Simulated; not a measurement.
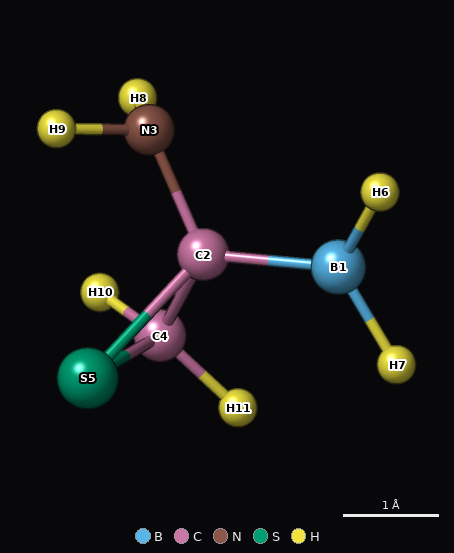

Starting structure of C2H6BNS. The picture is a ball-and-stick view, seen at a tilt.

The run was meant to prepare an end point of a later path (inversion) calculation, from a guessed geometry; whether the relaxed structure still is that end point isn't judged here.

Theory: RKS B3LYP/def2-SVP.

Input
```yaml
crystal:
  periodic: [false, false, false]
  atoms:
    - { symbol: B, position_ang: [-1.4302, -0.1737, 0.2246] }
    - { symbol: C, position_ang: [0.0813, 0.1536, 0.0474] }
    - { symbol: "N", position_ang: [0.9381, -0.1628, 1.1478] }
    - { symbol: C, position_ang: [0.7729, 0.0516, -1.2811] }
    - { symbol: S, position_ang: [0.4783, 1.7778, -0.7261] }
    - { symbol: H, position_ang: [-1.9373, -0.2878, 1.286] }
    - { symbol: H, position_ang: [-2.165, -0.1176, -0.7254] }
    - { symbol: H, position_ang: [1.60808, -0.90053, 0.89622] }
    - { symbol: H, position_ang: [1.50864, 0.70739, 1.46613] }
    - { symbol: H, position_ang: [1.7661, -0.2732, -1.2667] }
    - { symbol: H, position_ang: [0.0087, -0.2282, -2.0926] }
basis:
  gaussian: { orbitals: def2-SVP }
hamiltonian:
  xc: b3lyp
relax:
  f_tol: 0.015
  max_steps: 40
output:
  orbitals: {}
```

Launched with:
```bash
dft run input.yaml --threads 2 --pin off --max-ram 3072MiB --backend cpu --events-out ev --progress --plain --runs-dir out
```

> Where does the relaxation end?

After 15 accepted moves (16 points after the start) the energy has fallen by 147.4 kJ/mol. Largest force component: 4.2 eV/Å at the start, 0.014 eV/Å at the end. The line search rejected the trial step at point 10 of the run, counted from 0. The largest move after the best rigid fit is that of H9, 1.43 Å. Largest moves by element: H 1.43 Å, S 0.74 Å, B 0.46 Å, C 0.40 Å, N 0.31 Å. Among the contacts that change: B1–S5 2.890 → 2.073 Å, C2–S5 1.842 → 2.173 Å, C2–N3 1.430 → 1.328 Å, N3–H9 1.088 → 1.015 Å. Among the angles between lasting bonds that change: B1–C2–S5 116.3° → 64.8°, N3–C2–S5 112.9° → 128.0°, B1–C2–C4 122.3° → 107.2°.

Step by step:

| step | E − E(0), kJ/mol | largest force component, eV/Å | note |
| --- | --- | --- | --- |
| 0 | 0.00 | 4.2478 |  |
| 1 | -33.73 | 1.3165 |  |
| 2 | -48.41 | 0.5600 |  |
| 3 | -59.20 | 0.4735 |  |
| 4 | -68.89 | 1.2522 |  |
| 5 | -90.69 | 0.7836 |  |
| 6 | -110.52 | 1.0268 |  |
| 7 | -124.81 | 1.0896 |  |
| 8 | -133.85 | 1.4128 |  |
| 9 | -145.39 | 0.5658 |  |
| 10 | -131.31 | 1.1280 | rejected |
| 11 | -147.05 | 0.2002 |  |
| 12 | -147.09 | 0.2314 |  |
| 13 | -147.37 | 0.0873 |  |
| 14 | -147.41 | 0.0390 |  |
| 15 | -147.41 | 0.0265 |  |
| 16 | -147.41 | 0.0137 |  |

The structure at the end:

```xyz
11

B    -1.2675    0.2537    0.1556
C     0.2368   -0.2142    0.0562
N     1.0910   -0.4195    1.0525
C     0.6898    0.0667   -1.3196
S    -0.2180    1.6560   -0.9537
H    -1.6529    0.6273    1.2447
H    -2.0613   -0.2961   -0.5770
H     2.0976   -0.4054    0.9154
H     0.7537   -0.3763    2.0087
H     1.7719    0.1647   -1.4985
H     0.1885   -0.5104   -2.1081
```

The end point in the same view:

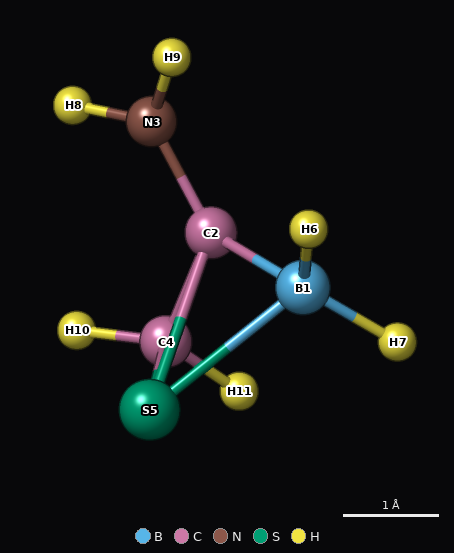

Timing: the B3LYP/def2-SVP relaxation behind this (11 atoms in its input) took 29 s (wall time) on 2 threads of Intel Xeon Platinum 8581C (Emerald Rapids), with a peak memory of 0.24 GiB. The host was shared, so the time is rough. The program was a development build.
